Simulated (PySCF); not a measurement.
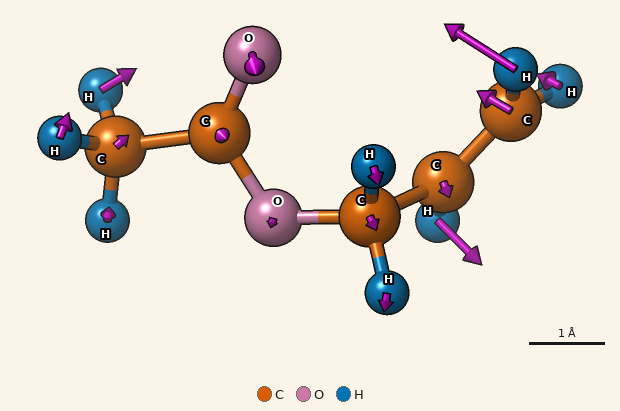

A relaxation of C₅H₈O₂. The starting structure is drawn; purple arrows show the displacements, 3 times their true length. The two geometries are superimposed by the best rigid fit.

A ball-and-stick model, seen at a tilt.

The start comes from GFN2-xTB. Its atoms were then displaced at random by about 0.01 Å.

Method: PBE0-D3(BJ)/def2-SVP geometry optimisation, gas phase (PySCF). 

**Describe the change and its energy.**

The atom that moves furthest after the best rigid fit is an H atom (0.40 Å). By element the largest moves are H 0.40 Å, O 0.20 Å, C 0.20 Å. Among the contacts that change: C–O 1.381 → 1.431 Å, C–H 1.071 → 1.099 Å, C–O 1.217 → 1.202 Å, C–H 1.113 → 1.099 Å. Bond angles that change, for instance: C–O–C 118.9° → 116.3°, H–C–H 115.0° → 117.3°, O–C–H 106.9° → 104.8°. After 11 geometry steps the energy has fallen by 0.135 eV.

The PBE0-D3(BJ)/def2-SVP geometry optimisation behind this (15 atoms in its input) took 1.9 min of wall time on one thread of Intel Xeon Platinum 8488C, with a peak memory of 0.54 GiB. The host was shared with other jobs.
